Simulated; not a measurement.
## AlH₄SF: molecular dynamics (part 1 of 4)

- system: AlH₄SF
- method: RKS B3LYP/def2-SVP

It belongs to a series of runs on one base structure; here: dynamics from the highest image of the converged band. Figures and captions count atoms from 1; the log counts them from 0 in places.

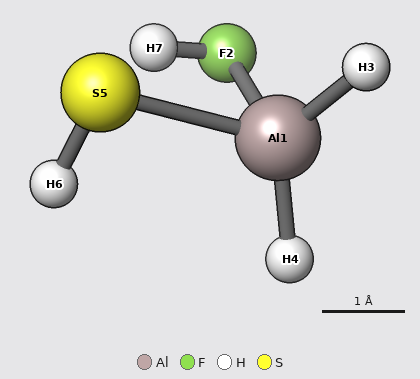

Figure 1. The structure as given in the input (ball-and-stick view, seen at a tilt; atoms are numbered from 1 in the order of the input). Sticks mark near contacts. Bond lengths as drawn: Al–F 1.94 Å, Al–H 1.58 Å, Al–S 2.35 Å, F–H 1.07 Å and H–S 1.35 Å.

Input file:
```yaml
crystal:
  periodic: [false, false, false]
  atoms:
    - { symbol: Al, position_ang: [0.107492, -0.341195, -0.134525] }
    - { symbol: F, position_ang: [-0.083229, -0.153109, 1.786274] }
    - { symbol: H, position_ang: [1.509195, 0.267322, -0.516337] }
    - { symbol: H, position_ang: [-1.290768, 0.004242, -0.7769] }
    - { symbol: S, position_ang: [0.280273, -2.573419, 0.588847] }
    - { symbol: H, position_ang: [-1.038042, -2.851433, 0.448198] }
    - { symbol: H, position_ang: [0.024477, -1.216408, 1.778143] }
basis:
  gaussian: { orbitals: def2-SVP }
hamiltonian:
  xc: b3lyp
md:
  timestep: 0.5
  n_steps: 200
  ensemble: nve
  temperature: 300.0
  initial_velocities: maxwell_boltzmann
  seed: 11710
```

Launched with:
```bash
dft run input.yaml --threads 1 --pin off --max-ram 2048MiB --backend cpu --events-out ev --progress --plain --runs-dir out
```

Log:
```
Engine: dft, aarch64-unknown-linux-gnu
Functional definition: B3LYP
  parameter a0 = 0.2
  parameter ax = 0.72
  parameter ac = 0.81
  exchange = (1 - a0 - ax)*slater_x + ax*b88_x + a0*exact_x
  correlation = (1 - ac)*vwn_rpa_c + ac*lyp_c
708 factors; integrals over basis functions are off by at most 3.8e-4 eV
mean field evaluation 1: about -20207.7827 eV, gradient 2.7e1 eV
mean field evaluation 2: about -20207.1598 eV, gradient 3.7e1 eV
mean field evaluation 4: about -20209.1573 eV, gradient 1.2e0 eV
mean field evaluation 8: about -20209.1694 eV, gradient 8.7e-3 eV
mean field -20209.16943532 eV, -742.6732784812 hartree, gradient 7.4e-6 eV, S^2 0.000000; 0 other end points of the search recorded, 0 dependent functions left out
the calculation of the forces begins
reference -20209.16966698 eV, -742.6732869941 hartree; 21, 21 occupied and 49, 49 virtual orbitals, 708 factors
md step     0: t =     0.00 fs  T =   300.0 K  F+E_penalty+E_count = -20209.16943532 eV  E_kin = 0.193890 eV  conserved = -20208.97554533 eV  (24 SCF iters)
these checks for a lower state are left out or cut short: starts, cluster_reference, orbital_swaps, neighbouring_geometries, increment
708 factors; integrals over basis functions are off by at most 3.8e-4 eV
mean field evaluation 16: about -20209.1588 eV, gradient 1.9e-3 eV
mean field -20209.16699382 eV, -742.6731887574 hartree, gradient 7.9e-5 eV, S^2 0.000000; 0 other end points of the search recorded, 0 dependent functions left out
the calculation of the forces begins
reference -20209.16722539 eV, -742.6731972676 hartree; 21, 21 occupied and 49, 49 virtual orbitals, 708 factors
md step     1: t =     0.50 fs  T =   296.3 K  F+E_penalty+E_count = -20209.16699382 eV  E_kin = 0.191470 eV  conserved = -20208.97552384 eV  (26 SCF iters)
[... from here on the SCF iterations and repeated set-up lines of each step are left out, up to the last step ...]
md step     2: t =     1.00 fs  T =   285.3 K  F+E_penalty+E_count = -20209.15984156 eV  E_kin = 0.184370 eV  conserved = -20208.97547178 eV  (26 SCF iters)
md step     3: t =     1.50 fs  T =   268.3 K  F+E_penalty+E_count = -20209.14878783 eV  E_kin = 0.173390 eV  conserved = -20208.97539803 eV  (26 SCF iters)
md step     4: t =     2.00 fs  T =   247.1 K  F+E_penalty+E_count = -20209.13499180 eV  E_kin = 0.159679 eV  conserved = -20208.97531320 eV  (26 SCF iters)
md step     5: t =     2.50 fs  T =   223.7 K  F+E_penalty+E_count = -20209.11979456 eV  E_kin = 0.144567 eV  conserved = -20208.97522775 eV  (26 SCF iters)
md step     6: t =     3.00 fs  T =   200.2 K  F+E_penalty+E_count = -20209.10454922 eV  E_kin = 0.129398 eV  conserved = -20208.97515159 eV  (26 SCF iters)
md step     7: t =     3.50 fs  T =   178.5 K  F+E_penalty+E_count = -20209.09046634 eV  E_kin = 0.115374 eV  conserved = -20208.97509206 eV  (26 SCF iters)
md step     8: t =     4.00 fs  T =   160.0 K  F+E_penalty+E_count = -20209.07849300 eV  E_kin = 0.103439 eV  conserved = -20208.97505422 eV  (26 SCF iters)
md step     9: t =     4.50 fs  T =   145.7 K  F+E_penalty+E_count = -20209.06923067 eV  E_kin = 0.094190 eV  conserved = -20208.97504033 eV  (26 SCF iters)
md step    10: t =     5.00 fs  T =   135.9 K  F+E_penalty+E_count = -20209.06289794 eV  E_kin = 0.087848 eV  conserved = -20208.97504999 eV  (25 SCF iters)
md step    11: t =     5.50 fs  T =   130.4 K  F+E_penalty+E_count = -20209.05933777 eV  E_kin = 0.084258 eV  conserved = -20208.97508018 eV  (26 SCF iters)
md step    12: t =     6.00 fs  T =   128.3 K  F+E_penalty+E_count = -20209.05806743 eV  E_kin = 0.082942 eV  conserved = -20208.97512560 eV  (26 SCF iters)
md step    13: t =     6.50 fs  T =   128.7 K  F+E_penalty+E_count = -20209.05836501 eV  E_kin = 0.083186 eV  conserved = -20208.97517930 eV  (25 SCF iters)
md step    14: t =     7.00 fs  T =   130.2 K  F+E_penalty+E_count = -20209.05938243 eV  E_kin = 0.084149 eV  conserved = -20208.97523351 eV  (25 SCF iters)
md step    15: t =     7.50 fs  T =   131.5 K  F+E_penalty+E_count = -20209.06027117 eV  E_kin = 0.084991 eV  conserved = -20208.97528042 eV  (25 SCF iters)
md step    16: t =     8.00 fs  T =   131.5 K  F+E_penalty+E_count = -20209.06030473 eV  E_kin = 0.084991 eV  conserved = -20208.97531373 eV  (25 SCF iters)
md step    17: t =     8.50 fs  T =   129.4 K  F+E_penalty+E_count = -20209.05897919 eV  E_kin = 0.083650 eV  conserved = -20208.97532945 eV  (26 SCF iters)
md step    18: t =     9.00 fs  T =   124.9 K  F+E_penalty+E_count = -20209.05607758 eV  E_kin = 0.080752 eV  conserved = -20208.97532580 eV  (24 SCF iters)
md step    19: t =     9.50 fs  T =   118.2 K  F+E_penalty+E_count = -20209.05169162 eV  E_kin = 0.076387 eV  conserved = -20208.97530414 eV  (26 SCF iters)
md step    20: t =    10.00 fs  T =   109.7 K  F+E_penalty+E_count = -20209.04619893 eV  E_kin = 0.070931 eV  conserved = -20208.97526832 eV  (26 SCF iters)
md step    21: t =    10.50 fs  T =   100.5 K  F+E_penalty+E_count = -20209.04020448 eV  E_kin = 0.064981 eV  conserved = -20208.97522308 eV  (23 SCF iters)
md step    22: t =    11.00 fs  T =    91.7 K  F+E_penalty+E_count = -20209.03446082 eV  E_kin = 0.059287 eV  conserved = -20208.97517346 eV  (23 SCF iters)
md step    23: t =    11.50 fs  T =    84.6 K  F+E_penalty+E_count = -20209.02977901 eV  E_kin = 0.054653 eV  conserved = -20208.97512586 eV  (26 SCF iters)
md step    24: t =    12.00 fs  T =    80.2 K  F+E_penalty+E_count = -20209.02693176 eV  E_kin = 0.051846 eV  conserved = -20208.97508623 eV  (26 SCF iters)
md step    25: t =    12.50 fs  T =    79.7 K  F+E_penalty+E_count = -20209.02655602 eV  E_kin = 0.051496 eV  conserved = -20208.97506012 eV  (25 SCF iters)
md step    26: t =    13.00 fs  T =    83.6 K  F+E_penalty+E_count = -20209.02905831 eV  E_kin = 0.054004 eV  conserved = -20208.97505407 eV  (25 SCF iters)
md step    27: t =    13.50 fs  T =    92.0 K  F+E_penalty+E_count = -20209.03452808 eV  E_kin = 0.059457 eV  conserved = -20208.97507082 eV  (25 SCF iters)
md step    28: t =    14.00 fs  T =   104.6 K  F+E_penalty+E_count = -20209.04269018 eV  E_kin = 0.067580 eV  conserved = -20208.97511019 eV  (25 SCF iters)
md step    29: t =    14.50 fs  T =   120.3 K  F+E_penalty+E_count = -20209.05290910 eV  E_kin = 0.077741 eV  conserved = -20208.97516845 eV  (25 SCF iters)
md step    30: t =    15.00 fs  T =   137.7 K  F+E_penalty+E_count = -20209.06425375 eV  E_kin = 0.089017 eV  conserved = -20208.97523688 eV  (25 SCF iters)
md step    31: t =    15.50 fs  T =   155.2 K  F+E_penalty+E_count = -20209.07562044 eV  E_kin = 0.100314 eV  conserved = -20208.97530662 eV  (25 SCF iters)
md step    32: t =    16.00 fs  T =   171.0 K  F+E_penalty+E_count = -20209.08587796 eV  E_kin = 0.110510 eV  conserved = -20208.97536838 eV  (24 SCF iters)
md step    33: t =    16.50 fs  T =   183.5 K  F+E_penalty+E_count = -20209.09401287 eV  E_kin = 0.118598 eV  conserved = -20208.97541450 eV  (25 SCF iters)
md step    34: t =    17.00 fs  T =   191.6 K  F+E_penalty+E_count = -20209.09924782 eV  E_kin = 0.123806 eV  conserved = -20208.97544160 eV  (25 SCF iters)
md step    35: t =    17.50 fs  T =   194.4 K  F+E_penalty+E_count = -20209.10111318 eV  E_kin = 0.125666 eV  conserved = -20208.97544718 eV  (25 SCF iters)
md step    36: t =    18.00 fs  T =   191.9 K  F+E_penalty+E_count = -20209.09948222 eV  E_kin = 0.124050 eV  conserved = -20208.97543185 eV  (27 SCF iters)
md step    37: t =    18.50 fs  T =   184.4 K  F+E_penalty+E_count = -20209.09456666 eV  E_kin = 0.119169 eV  conserved = -20208.97539771 eV  (25 SCF iters)
md step    38: t =    19.00 fs  T =   172.6 K  F+E_penalty+E_count = -20209.08688646 eV  E_kin = 0.111539 eV  conserved = -20208.97534793 eV  (29 SCF iters)
md step    39: t =    19.50 fs  T =   157.7 K  F+E_penalty+E_count = -20209.07721912 eV  E_kin = 0.101932 eV  conserved = -20208.97528701 eV  (29 SCF iters)
md step    40: t =    20.00 fs  T =   141.3 K  F+E_penalty+E_count = -20209.06652860 eV  E_kin = 0.091308 eV  conserved = -20208.97522032 eV  (29 SCF iters)
md step    41: t =    20.50 fs  T =   124.9 K  F+E_penalty+E_count = -20209.05587515 eV  E_kin = 0.080720 eV  conserved = -20208.97515470 eV  (29 SCF iters)
md step    42: t =    21.00 fs  T =   110.2 K  F+E_penalty+E_count = -20209.04630511 eV  E_kin = 0.071207 eV  conserved = -20208.97509768 eV  (29 SCF iters)
md step    43: t =    21.50 fs  T =    98.5 K  F+E_penalty+E_count = -20209.03872904 eV  E_kin = 0.063673 eV  conserved = -20208.97505637 eV  (29 SCF iters)
md step    44: t =    22.00 fs  T =    90.9 K  F+E_penalty+E_count = -20209.03380466 eV  E_kin = 0.058768 eV  conserved = -20208.97503672 eV  (23 SCF iters)
md step    45: t =    22.50 fs  T =    87.9 K  F+E_penalty+E_count = -20209.03184428 eV  E_kin = 0.056803 eV  conserved = -20208.97504174 eV  (23 SCF iters)
md step    46: t =    23.00 fs  T =    89.3 K  F+E_penalty+E_count = -20209.03276909 eV  E_kin = 0.057698 eV  conserved = -20208.97507063 eV  (23 SCF iters)
md step    47: t =    23.50 fs  T =    94.4 K  F+E_penalty+E_count = -20209.03612287 eV  E_kin = 0.061004 eV  conserved = -20208.97511883 eV  (23 SCF iters)
md step    48: t =    24.00 fs  T =   102.1 K  F+E_penalty+E_count = -20209.04114436 eV  E_kin = 0.065965 eV  conserved = -20208.97517887 eV  (23 SCF iters)
md step    49: t =    24.50 fs  T =   110.9 K  F+E_penalty+E_count = -20209.04688578 eV  E_kin = 0.071644 eV  conserved = -20208.97524218 eV  (23 SCF iters)
md step    50: t =    25.00 fs  T =   119.2 K  F+E_penalty+E_count = -20209.05235452 eV  E_kin = 0.077055 eV  conserved = -20208.97529954 eV  (23 SCF iters)
md step    51: t =    25.50 fs  T =   125.8 K  F+E_penalty+E_count = -20209.05665922 eV  E_kin = 0.081316 eV  conserved = -20208.97534275 eV  (23 SCF iters)
md step    52: t =    26.00 fs  T =   129.6 K  F+E_penalty+E_count = -20209.05914006 eV  E_kin = 0.083775 eV  conserved = -20208.97536541 eV  (22 SCF iters)
md step    53: t =    26.50 fs  T =   130.1 K  F+E_penalty+E_count = -20209.05947014 eV  E_kin = 0.084107 eV  conserved = -20208.97536334 eV  (22 SCF iters)
md step    54: t =    27.00 fs  T =   127.5 K  F+E_penalty+E_count = -20209.05771814 eV  E_kin = 0.082382 eV  conserved = -20208.97533575 eV  (23 SCF iters)
md step    55: t =    27.50 fs  T =   122.3 K  F+E_penalty+E_count = -20209.05435933 eV  E_kin = 0.079074 eV  conserved = -20208.97528504 eV  (23 SCF iters)
md step    56: t =    28.00 fs  T =   116.1 K  F+E_penalty+E_count = -20209.05022848 eV  E_kin = 0.075010 eV  conserved = -20208.97521840 eV  (22 SCF iters)
md step    57: t =    28.50 fs  T =   110.3 K  F+E_penalty+E_count = -20209.04640497 eV  E_kin = 0.071259 eV  conserved = -20208.97514627 eV  (23 SCF iters)
md step    58: t =    29.00 fs  T =   106.7 K  F+E_penalty+E_count = -20209.04404122 eV  E_kin = 0.068959 eV  conserved = -20208.97508214 eV  (25 SCF iters)
md step    59: t =    29.50 fs  T =   106.9 K  F+E_penalty+E_count = -20209.04415241 eV  E_kin = 0.069114 eV  conserved = -20208.97503871 eV  (29 SCF iters)
md step    60: t =    30.00 fs  T =   112.0 K  F+E_penalty+E_count = -20209.04741373 eV  E_kin = 0.072387 eV  conserved = -20208.97502698 eV  (26 SCF iters)
md step    61: t =    30.50 fs  T =   122.2 K  F+E_penalty+E_count = -20209.05400466 eV  E_kin = 0.078954 eV  conserved = -20208.97505025 eV  (26 SCF iters)
md step    62: t =    31.00 fs  T =   136.9 K  F+E_penalty+E_count = -20209.06355429 eV  E_kin = 0.088449 eV  conserved = -20208.97510534 eV  (26 SCF iters)
md step    63: t =    31.50 fs  T =   154.8 K  F+E_penalty+E_count = -20209.07519709 eV  E_kin = 0.100016 eV  conserved = -20208.97518081 eV  (26 SCF iters)
md step    64: t =    32.00 fs  T =   174.0 K  F+E_penalty+E_count = -20209.08773735 eV  E_kin = 0.112474 eV  conserved = -20208.97526290 eV  (26 SCF iters)
md step    65: t =    32.50 fs  T =   192.7 K  F+E_penalty+E_count = -20209.09986856 eV  E_kin = 0.124531 eV  conserved = -20208.97533715 eV  (26 SCF iters)
md step    66: t =    33.00 fs  T =   208.9 K  F+E_penalty+E_count = -20209.11039743 eV  E_kin = 0.135005 eV  conserved = -20208.97539269 eV  (26 SCF iters)
md step    67: t =    33.50 fs  T =   221.2 K  F+E_penalty+E_count = -20209.11841426 eV  E_kin = 0.142990 eV  conserved = -20208.97542403 eV  (26 SCF iters)
md step    68: t =    34.00 fs  T =   228.9 K  F+E_penalty+E_count = -20209.12337954 eV  E_kin = 0.147947 eV  conserved = -20208.97543234 eV  (25 SCF iters)
md step    69: t =    34.50 fs  T =   231.6 K  F+E_penalty+E_count = -20209.12512008 eV  E_kin = 0.149699 eV  conserved = -20208.97542157 eV  (24 SCF iters)
md step    70: t =    35.00 fs  T =   229.6 K  F+E_penalty+E_count = -20209.12376651 eV  E_kin = 0.148368 eV  conserved = -20208.97539808 eV  (25 SCF iters)
md step    71: t =    35.50 fs  T =   223.3 K  F+E_penalty+E_count = -20209.11966180 eV  E_kin = 0.144295 eV  conserved = -20208.97536722 eV  (25 SCF iters)
md step    72: t =    36.00 fs  T =   213.4 K  F+E_penalty+E_count = -20209.11328049 eV  E_kin = 0.137948 eV  conserved = -20208.97533222 eV  (25 SCF iters)
md step    73: t =    36.50 fs  T =   201.0 K  F+E_penalty+E_count = -20209.10517731 eV  E_kin = 0.129883 eV  conserved = -20208.97529398 eV  (25 SCF iters)
md step    74: t =    37.00 fs  T =   186.8 K  F+E_penalty+E_count = -20209.09596815 eV  E_kin = 0.120716 eV  conserved = -20208.97525255 eV  (25 SCF iters)
md step    75: t =    37.50 fs  T =   171.9 K  F+E_penalty+E_count = -20209.08632840 eV  E_kin = 0.111121 eV  conserved = -20208.97520779 eV  (25 SCF iters)
md step    76: t =    38.00 fs  T =   157.6 K  F+E_penalty+E_count = -20209.07699079 eV  E_kin = 0.101830 eV  conserved = -20208.97516070 eV  (25 SCF iters)
md step    77: t =    38.50 fs  T =   144.8 K  F+E_penalty+E_count = -20209.06872280 eV  E_kin = 0.093608 eV  conserved = -20208.97511470 eV  (25 SCF iters)
md step    78: t =    39.00 fs  T =   134.9 K  F+E_penalty+E_count = -20209.06226956 eV  E_kin = 0.087194 eV  conserved = -20208.97507535 eV  (25 SCF iters)
md step    79: t =    39.50 fs  T =   128.8 K  F+E_penalty+E_count = -20209.05826203 eV  E_kin = 0.083212 eV  conserved = -20208.97505000 eV  (26 SCF iters)
md step    80: t =    40.00 fs  T =   127.0 K  F+E_penalty+E_count = -20209.05710148 eV  E_kin = 0.082055 eV  conserved = -20208.97504598 eV  (26 SCF iters)
md step    81: t =    40.50 fs  T =   129.6 K  F+E_penalty+E_count = -20209.05884740 eV  E_kin = 0.083779 eV  conserved = -20208.97506838 eV  (22 SCF iters)
md step    82: t =    41.00 fs  T =   136.2 K  F+E_penalty+E_count = -20209.06314336 eV  E_kin = 0.088026 eV  conserved = -20208.97511747 eV  (23 SCF iters)
md step    83: t =    41.50 fs  T =   145.5 K  F+E_penalty+E_count = -20209.06921504 eV  E_kin = 0.094027 eV  conserved = -20208.97518785 eV  (23 SCF iters)
md step    84: t =    42.00 fs  T =   155.8 K  F+E_penalty+E_count = -20209.07595660 eV  E_kin = 0.100688 eV  conserved = -20208.97526900 eV  (23 SCF iters)
md step    85: t =    42.50 fs  T =   165.2 K  F+E_penalty+E_count = -20209.08209825 eV  E_kin = 0.106751 eV  conserved = -20208.97534690 eV  (25 SCF iters)
md step    86: t =    43.00 fs  T =   171.8 K  F+E_penalty+E_count = -20209.08642641 eV  E_kin = 0.111019 eV  conserved = -20208.97540693 eV  (25 SCF iters)
md step    87: t =    43.50 fs  T =   174.2 K  F+E_penalty+E_count = -20209.08801287 eV  E_kin = 0.112576 eV  conserved = -20208.97543666 eV  (25 SCF iters)
md step    88: t =    44.00 fs  T =   171.7 K  F+E_penalty+E_count = -20209.08640873 eV  E_kin = 0.110981 eV  conserved = -20208.97542822 eV  (25 SCF iters)
md step    89: t =    44.50 fs  T =   164.6 K  F+E_penalty+E_count = -20209.08176526 eV  E_kin = 0.106384 eV  conserved = -20208.97538100 eV  (25 SCF iters)
md step    90: t =    45.00 fs  T =   154.0 K  F+E_penalty+E_count = -20209.07484892 eV  E_kin = 0.099549 eV  conserved = -20208.97530021 eV  (26 SCF iters)
md step    91: t =    45.50 fs  T =   142.0 K  F+E_penalty+E_count = -20209.06694455 eV  E_kin = 0.091745 eV  conserved = -20208.97519953 eV  (26 SCF iters)
md step    92: t =    46.00 fs  T =   130.8 K  F+E_penalty+E_count = -20209.05964223 eV  E_kin = 0.084544 eV  conserved = -20208.97509790 eV  (26 SCF iters)
md step    93: t =    46.50 fs  T =   123.0 K  F+E_penalty+E_count = -20209.05454269 eV  E_kin = 0.079527 eV  conserved = -20208.97501560 eV  (26 SCF iters)
md step    94: t =    47.00 fs  T =   120.6 K  F+E_penalty+E_count = -20209.05293708 eV  E_kin = 0.077967 eV  conserved = -20208.97496992 eV  (26 SCF iters)
md step    95: t =    47.50 fs  T =   124.7 K  F+E_penalty+E_count = -20209.05553399 eV  E_kin = 0.080562 eV  conserved = -20208.97497235 eV  (26 SCF iters)
md step    96: t =    48.00 fs  T =   135.0 K  F+E_penalty+E_count = -20209.06229620 eV  E_kin = 0.087273 eV  conserved = -20208.97502271 eV  (24 SCF iters)
md step    97: t =    48.50 fs  T =   150.6 K  F+E_penalty+E_count = -20209.07243937 eV  E_kin = 0.097329 eV  conserved = -20208.97511083 eV  (25 SCF iters)
md step    98: t =    49.00 fs  T =   169.2 K  F+E_penalty+E_count = -20209.08458575 eV  E_kin = 0.109367 eV  conserved = -20208.97521882 eV  (25 SCF iters)
md step    99: t =    49.50 fs  T =   188.3 K  F+E_penalty+E_count = -20209.09703440 eV  E_kin = 0.121707 eV  conserved = -20208.97532701 eV  (25 SCF iters)
md step   100: t =    50.00 fs  T =   205.3 K  F+E_penalty+E_count = -20209.10807276 eV  E_kin = 0.132656 eV  conserved = -20208.97541696 eV  (25 SCF iters)
md step   101: t =    50.50 fs  T =   217.8 K  F+E_penalty+E_count = -20209.11626277 eV  E_kin = 0.140787 eV  conserved = -20208.97547613 eV  (25 SCF iters)
md step   102: t =    51.00 fs  T =   224.6 K  F+E_penalty+E_count = -20209.12064177 eV  E_kin = 0.145143 eV  conserved = -20208.97549865 eV  (24 SCF iters)
md step   103: t =    51.50 fs  T =   224.9 K  F+E_penalty+E_count = -20209.12081696 eV  E_kin = 0.145331 eV  conserved = -20208.97548627 eV  (25 SCF iters)
md step   104: t =    52.00 fs  T =   218.9 K  F+E_penalty+E_count = -20209.11695158 eV  E_kin = 0.141507 eV  conserved = -20208.97544476 eV  (25 SCF iters)
md step   105: t =    52.50 fs  T =   207.8 K  F+E_penalty+E_count = -20209.10967372 eV  E_kin = 0.134290 eV  conserved = -20208.97538329 eV  (25 SCF iters)
md step   106: t =    53.00 fs  T =   192.8 K  F+E_penalty+E_count = -20209.09993476 eV  E_kin = 0.124623 eV  conserved = -20208.97531183 eV  (25 SCF iters)
```

Cost: the B3LYP/def2-SVP dynamics run behind this (7 atoms in its input) took 7.5 min (wall time) on one thread of Arm Neoverse V1, with a peak memory of 0.11 GiB. The host was shared, and the program was a development build.
